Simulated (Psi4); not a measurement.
# Run report: C$_{2}$HF$_{3}$Ge, property calculation

The run: property calculation of C$_{2}$HF$_{3}$Ge, SMILES C#[C][Ge]([F])([F])[F]. Method and program: PBE0/def2-TZVPP, RKS, dispersion D4 (Psi4 1.11).

The geometry was optimised with PBE0/def2-TZVP.

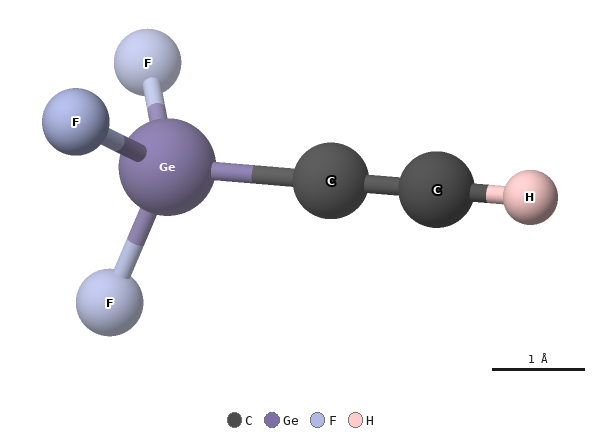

*The structure (ball-and-stick view, seen at a tilt). Sticks mark near contacts.*

Summary

- outcome: converged
- total energy: −2452.926138 hartree
- dispersion energy: −0.004676 hartree
- basis functions: 217
- HOMO: −9.64 eV
- LUMO: −1.13 eV
- dipole moment: 3.49 D
- hardware: 2 threads of AMD EPYC (Zen 3), 192 GiB of memory available, shared host
- wall time: 21 s (CPU time 63 s)
- peak memory: 2 GiB

Input (input.dat)
```
memory 3300 MB

molecule molecule1 {
  0 1
  C      0.576479    -1.927437     0.428577
  C      0.244426    -0.800687     0.174635
  Ge    -0.267850     0.944213    -0.215504
  F     -1.805408     1.014167    -0.944012
  F      0.814502     1.708740    -1.284773
  F     -0.342935     1.917170     1.179943
  H      0.871300    -2.927798     0.653780
  units angstrom
  symmetry c1
}

set basis def2-TZVPP
set scf_type df
set dft_radial_points 99
set dft_spherical_points 590

E, wfn = energy('pbe0-d4', return_wfn=True)
oeprop(wfn, 'DIPOLE', 'MULLIKEN_CHARGES', 'LOWDIN_CHARGES', 'WIBERG_LOWDIN_INDICES', title='PBE0-D4')
```

Launched with:
```bash
psi4 -i input.dat -o output.dat -n 2
```

Output
```
Psi4 1.11 release

   => Loading Basis Set <=

    Name: DEF2-TZVPP
    Role: ORBITAL
    Keyword: BASIS

   => PBE0-D4(BJ,EEQ)ATM: Empirical Dispersion <=

        a1 =       0.400856
        a2 =       5.029288
       alp =      16.000000
        s6 =       1.000000
        s8 =       1.200655
        s9 =       1.000000
        ga =       3.000000
        gc =       2.000000
        wf =       6.000000

         ---------------------------------------------------------
                                   SCF
                              RKS Reference
                        2 Threads,   3147 MiB Core
         ---------------------------------------------------------

  ==> Geometry <==

    Molecular point group: c1
    Full point group: C1

    Geometry (in Angstrom), charge = 0, multiplicity = 1:

       Center              X                  Y                   Z               Mass
    ------------   -----------------  -----------------  -----------------  -----------------
         C            0.797173772686    -2.711556365856     0.607889708421    12.000000000000
         C            0.465120772686    -1.584806365856     0.353947708421    12.000000000000
         GE          -0.047155227314     0.160093634144    -0.036191291579    73.921177761000
         F           -1.584713227314     0.230047634144    -0.764699291579    18.998403162730
         F            1.035196772686     0.924620634144    -1.105460291579    18.998403162730
         F           -0.122240227314     1.133050634144     1.359255708421    18.998403162730
         H            1.091994772686    -3.711917365856     0.833092708421     1.007825032230

  Running in c1 symmetry.

  Rotational constants: A =      0.11891  B =      0.06460  C =      0.06458 [cm^-1]
  Rotational constants: A =   3564.90881  B =   1936.55484  C =   1935.93918 [MHz]
  Nuclear repulsion =  480.843383066777847

  Charge       = 0
  Multiplicity = 1
  Electrons    = 72
  Nalpha       = 36
  Nbeta        = 36

  ==> Algorithm <==

  SCF Algorithm Type is DF.
  DIIS enabled.
  MOM disabled.
  Fractional occupation disabled.
  Guess Type is SAD.
  Energy threshold   = 1.00e-06
  Density threshold  = 1.00e-06
  Integral threshold = 1.00e-12

  ==> Primary Basis <==

  Basis Set: DEF2-TZVPP
    Blend: DEF2-TZVPP
    Number of shells: 77
    Number of basis functions: 217
    Number of Cartesian functions: 250
    Spherical Harmonics?: true
    Max angular momentum: 3

  ==> DFT Potential <==

   => LibXC <=

    Version 7.1.2

   => Composite Functional: PBE0-D4BJEEQATM <=

    PBE0-d4bjeeqatm Hyb-GGA Exchange-Correlation Functional

    Deriv               =              1
    GGA                 =           TRUE
    Meta                =          FALSE

    Exchange Hybrid     =           TRUE
    MP2 Hybrid          =          FALSE

   => Exchange Functionals <=

    0.7500   Perdew, Burke & Ernzerhof

   => Exact (HF) Exchange <=

    0.2500               HF

   => Correlation Functionals <=

    1.0000   Perdew, Burke & Ernzerhof

   => LibXC Density Thresholds  <==

    XC_HYB_GGA_XC_PBEH:  1.00E-15

   => Molecular Quadrature <=

    Radial Scheme          =       TREUTLER
    Pruning Scheme         =           NONE
    Nuclear Scheme         =       TREUTLER

    Blocking Scheme        =         OCTREE
    BS radius alpha        =              1
    Pruning alpha          =              1
    Radial Points          =             99
    Spherical Points       =            590
    Total Points           =         389409
    Total Blocks           =           2824
    Max Points             =            256
    Max Functions          =            195
    Weights Tolerance      =       1.00E-15

   => Loading Basis Set <=

    Name: (DEF2-TZVPP AUX)
    Role: JKFIT
    Keyword: DF_BASIS_SCF

  ==> Integral Setup <==

  DFHelper Memory: AOs need 0.227 GiB; user supplied 0.823 GiB.
  SCF_SUBTYPE=INCORE selected. In-core MEM_DF algorithm will be used.
  Using in-core AOs.

  ==> MemDFJK: Density-Fitted J/K Matrices <==

    J tasked:                   Yes
    K tasked:                   Yes
    wK tasked:                   No
    Memory [MiB]:               842
    Algorithm:                 Core
    Schwarz Cutoff:           1E-12
    Mask sparsity (%):       9.2038
    Fitting Condition:        1E-10

   => Auxiliary Basis Set <=

  Basis Set: (DEF2-TZVPP AUX)
    Blend: DEF2-UNIVERSAL-JKFIT
    Number of shells: 191
    Number of basis functions: 665
    Number of Cartesian functions: 848
    Spherical Harmonics?: true
    Max angular momentum: 5

  Cached 100.0% of DFT collocation blocks in 1.482 [GiB].

  Minimum eigenvalue in the overlap matrix is 1.9169951233E-05.
  Reciprocal condition number of the overlap matrix is 3.1848777851E-06.
    Using symmetric orthogonalization.

  ==> Pre-Iterations <==

  SCF Guess: Superposition of Atomic Densities via on-the-fly atomic UHF (no occupation information).

   -------------------------
    Irrep   Nso     Nmo
   -------------------------
     A        217     217
   -------------------------
    Total     217     217
   -------------------------

  ==> Iterations <==

                           Total Energy        Delta E     RMS |[F,P]|

   @DF-RKS iter SAD: -2449.13316211172696   -2.44913e+03   0.00000e+00
   @DF-RKS iter   1: -2451.60085824377165   -2.46770e+00   1.35324e-02 DIIS/ADIIS
   @DF-RKS iter   2: -2450.46950272443746    1.13136e+00   2.05822e-02 DIIS/ADIIS
   @DF-RKS iter   3: -2452.90939293341626   -2.43989e+00   1.00297e-03 DIIS/ADIIS
   @DF-RKS iter   4: -2452.90474212819981    4.65081e-03   1.08974e-03 DIIS/ADIIS
   @DF-RKS iter   5: -2452.92355976139243   -1.88176e-02   3.30996e-04 DIIS/ADIIS
   @DF-RKS iter   6: -2452.92610004972130   -2.54029e-03   4.56574e-05 DIIS
   @DF-RKS iter   7: -2452.92612844401992   -2.83943e-05   2.13793e-05 DIIS
   @DF-RKS iter   8: -2452.92613778143004   -9.33741e-06   2.06173e-06 DIIS
   @DF-RKS iter   9: -2452.92613787691471   -9.54847e-08   3.95860e-07 DIIS
  Energy and wave function converged.

  ==> Post-Iterations <==

   Electrons on quadrature grid:
      Ntotal   =   71.9999990923 ; deviation = -9.077e-07

    Orbital Energies [Eh]
    ---------------------

    Doubly Occupied:

       1A   -399.199119     2A    -50.008370     3A    -44.489888
       4A    -44.489885     5A    -44.489264     6A    -24.778607
       7A    -24.778599     8A    -24.778531     9A    -10.283335
      10A    -10.271209    11A     -6.385558    12A     -4.541535
      13A     -4.541527    14A     -4.539544    15A     -1.357546
      16A     -1.357528    17A     -1.342505    18A     -1.336138
      19A     -1.336126    20A     -1.235244    21A     -1.196876
      22A     -1.196828    23A     -0.821138    24A     -0.650562
      25A     -0.590770    26A     -0.521559    27A     -0.516693
      28A     -0.516656    29A     -0.461510    30A     -0.461481
      31A     -0.447340    32A     -0.447306    33A     -0.442004
      34A     -0.439621    35A     -0.354234    36A     -0.354225

    Virtual:

      37A     -0.041412    38A     -0.041363    39A     -0.009484
      40A      0.062470    41A      0.108389    42A      0.108468
      43A      0.114250    44A      0.126394    45A      0.181636
      46A      0.219879    47A      0.225324    48A      0.225370
      49A      0.250228    50A      0.250285    51A      0.326893
      52A      0.327062    53A      0.345618    54A      0.345743
      55A      0.352763    56A      0.372049    57A      0.449416
      58A      0.449481    59A      0.488367    60A      0.540592
      61A      0.540687    62A      0.546841    63A      0.596225
      64A      0.627789    65A      0.627834    66A      0.655421
      67A      0.668042    68A      0.668069    69A      0.683732
      70A      0.733047    71A      0.733132    72A      0.781011
      73A      0.781029    74A      0.800964    75A      0.888103
      76A      0.889530    77A      0.889663    78A      0.911532
      79A      0.956617    80A      0.956768    81A      0.987190
      82A      0.987342    83A      1.046684    84A      1.046782
      85A      1.059464    86A      1.079545    87A      1.093024
      88A      1.093138    89A      1.141590    90A      1.164164
      91A      1.270743    92A      1.271158    93A      1.310642
      94A      1.334818    95A      1.335141    96A      1.426847
      97A      1.426866    98A      1.462481    99A      1.566661
     100A      1.623602   101A      1.623654   102A      1.719176
     103A      1.907940   104A      1.908265   105A      1.939517
     106A      1.950142   107A      2.021959   108A      2.022085
     109A      2.067532   110A      2.068087   111A      2.077645
     112A      2.212897   113A      2.312275   114A      2.312392
     115A      2.322964   116A      2.395834   117A      2.395931
     118A      2.431469   119A      2.485337   120A      2.515941
     121A      2.537168   122A      2.540738   123A      2.541304
     124A      2.595098   125A      2.595419   126A      2.695017
     127A      2.695275   128A      2.743694   129A      2.773143
     130A      2.818527   131A      2.818636   132A      2.858968
     133A      2.859063   134A      2.894558   135A      2.894618
     136A      2.897198   137A      2.902486   138A      2.957617
     139A      2.994820   140A      3.080982   141A      3.081080
     142A      3.147088   143A      3.147405   144A      3.264512
     145A      3.264900   146A      3.298967   147A      3.345748
     148A      3.346020   149A      3.373781   150A      3.408839
     151A      3.409188   152A      3.442375   153A      3.442621
     154A      3.534602   155A      3.621596   156A      3.621718
     157A      3.725023   158A      3.939540   159A      3.939644
     160A      3.972415   161A      3.988025   162A      3.988101
     163A      4.134591   164A      4.134760   165A      4.341437
     166A      4.551734   167A      4.689568   168A      4.689637
     169A      5.054218   170A      5.055345   171A      5.089156
     172A      5.218888   173A      5.218894   174A      5.647656
     175A      5.829031   176A      6.426804   177A      6.841258
     178A      6.862533   179A      6.862553   180A      6.870081
     181A      6.870114   182A      6.871855   183A      6.872710
     184A      6.872754   185A      6.874052   186A      6.882250
     187A      6.882345   188A      6.907137   189A      6.922496
     190A      6.922554   191A      6.938062   192A      6.948576
     193A      6.948647   194A      6.967189   195A      6.988756
     196A      6.988832   197A      7.055373   198A      8.263408
     199A      8.297990   200A      8.298027   201A      8.328313
     202A      8.328324   203A      8.370042   204A      8.554864
     205A      8.569419   206A      8.569730   207A      8.598041
     208A      8.636093   209A      8.636634   210A      8.879188
     211A      8.944185   212A      8.944361   213A     22.835227
     214A     23.302585   215A     56.969857   216A     57.126124
     217A     57.126652

    Final Occupation by Irrep:
              A
    DOCC [    36 ]
    NA   [    36 ]
    NB   [    36 ]

  @DF-RKS Final Energy: -2452.92613787691471

   => Energetics <=

    Nuclear Repulsion Energy =            480.8433830667778466
    One-Electron Energy =               -4373.1805313147979177
    Two-Electron Energy =                1530.9563834503028374
    DFT Exchange-Correlation Energy =     -91.5406974439418377
    Empirical Dispersion Energy =          -0.0046756352551274
    VV10 Nonlocal Energy =                  0.0000000000000000
    Total Energy =                      -2452.9261378769147086

Computation Completed

Properties will be evaluated at   0.000000,   0.000000,   0.000000 [a0]

Properties computed using the SCF density matrix

 Multipole Moments:

 ------------------------------------------------------------------------------------
     Multipole            Electronic (a.u.)      Nuclear  (a.u.)        Total (a.u.)
 ------------------------------------------------------------------------------------

 L = 1.  Multiply by 2.5417464519 to convert [e a0] to [Debye]
 Dipole X            :         -1.7207969            2.0994567            0.3786598
 Dipole Y            :          5.8506357           -7.1386811           -1.2880454
 Dipole Z            :         -1.3145229            1.6022251            0.2877022
 Magnitude           :                                                    1.3730320

 ------------------------------------------------------------------------------------

	total time  =         18 seconds =       0.30 minutes

Properties will be evaluated at   0.000000,   0.000000,   0.000000 [a0]

Properties computed using the PBE0-D4 density matrix

 Multipole Moments:

 ------------------------------------------------------------------------------------
     Multipole            Electronic (a.u.)      Nuclear  (a.u.)        Total (a.u.)
 ------------------------------------------------------------------------------------

 L = 1.  Multiply by 2.5417464519 to convert [e a0] to [Debye]
 Dipole X            :         -1.7207969            2.0994567            0.3786598
 Dipole Y            :          5.8506357           -7.1386811           -1.2880454
 Dipole Z            :         -1.3145229            1.6022251            0.2877022
 Magnitude           :                                                    1.3730320

 ------------------------------------------------------------------------------------
  Mulliken Charges: (a.u.)
   Center  Symbol    Alpha    Beta     Spin     Total
       1     C     3.05762  3.05762  0.00000 -0.11524
       2     C     3.13427  3.13427  0.00000 -0.26854
       3    GE    15.41906 15.41906  0.00000  1.16188
       4     F     4.66516  4.66516  0.00000 -0.33031
       5     F     4.66513  4.66513  0.00000 -0.33026
       6     F     4.66517  4.66517  0.00000 -0.33034
       7     H     0.39359  0.39359  0.00000  0.21282

   Total alpha = 36.00000, Total beta = 36.00000, Total charge =  0.00000

  Lowdin Charges: (a.u.)
   Center  Symbol    Alpha    Beta     Spin     Total
       1     C     2.95839  2.95839  0.00000  0.08322
       2     C     3.10509  3.10509  0.00000 -0.21018
       3    GE    15.81101 15.81101  0.00000  0.37799
       4     F     4.54178  4.54178  0.00000 -0.08357
       5     F     4.54174  4.54174  0.00000 -0.08348
       6     F     4.54177  4.54177  0.00000 -0.08354
       7     H     0.50022  0.50022  0.00000 -0.00044

  Total alpha = 36.00000, Total beta = 36.00000, Total charge =  0.00000

  Wiberg Bond Indices using Orthogonal Lowdin Orbitals:

  Irrep: 1 Size: 7 x 7

                 1                   2                   3                   4                   5

    1     0.00000000000000     2.93833523235529     0.29902913417456     0.01099710948709     0.01099087565214
    2     2.93833523235529     0.00000000000000     1.09496100258939     0.05918121237078     0.05910854456062
    3     0.29902913417456     1.09496100258939     0.00000000000000     1.52661293128311     1.52678287134228
    4     0.01099710948709     0.05918121237078     1.52661293128311     0.00000000000000     0.03884219853137
    5     0.01099087565214     0.05910854456062     1.52678287134228     0.03884219853137     0.00000000000000
    6     0.01102950067874     0.05922010643653     1.52659299571305     0.03880386819345     0.03887237103126
    7     1.00541606645725     0.20455890498035     0.01480175808434     0.00082789437564     0.00082701936102

                 6                   7

    1     0.01102950067874     1.00541606645725
    2     0.05922010643653     0.20455890498035
    3     1.52659299571305     0.01480175808434
    4     0.03880386819345     0.00082789437564
    5     0.03887237103126     0.00082701936102
    6     0.00000000000000     0.00082990227717
    7     0.00082990227717     0.00000000000000

  Atomic Valences:

 #  #
 Irrep: 1
      1:    4.275797918805081
      2:    4.415365003292965
      3:    5.988780693186740
      4:    1.675265214241441
      5:    1.675423880478675
      6:    1.675348744330188
      7:    1.227261545535762

    Psi4 run time: 0:00:19.02
```

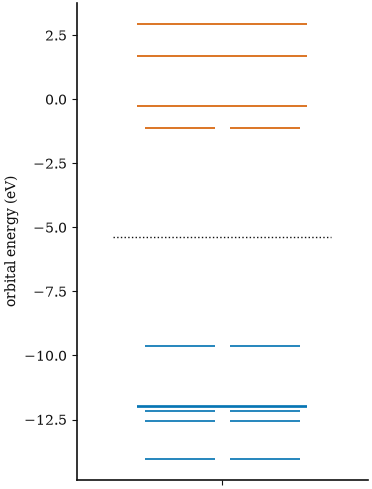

*Orbital energies near the frontier; the dotted line parts filled from empty levels, and levels within 0.02 eV of each other stand side by side.*

Highest filled −9.64 eV, lowest empty −1.13 eV, 8.51 eV apart.

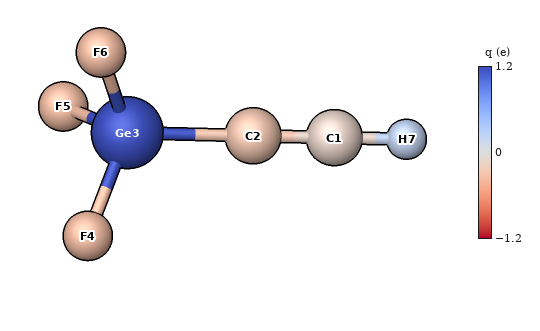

*Mulliken charges, as the colour of each atom (ball-and-stick view, seen at a tilt; atoms are numbered from 1 in the order of the input).*

By element: C −0.27 to −0.12, Ge +1.16, F −0.33 and H +0.21 e.
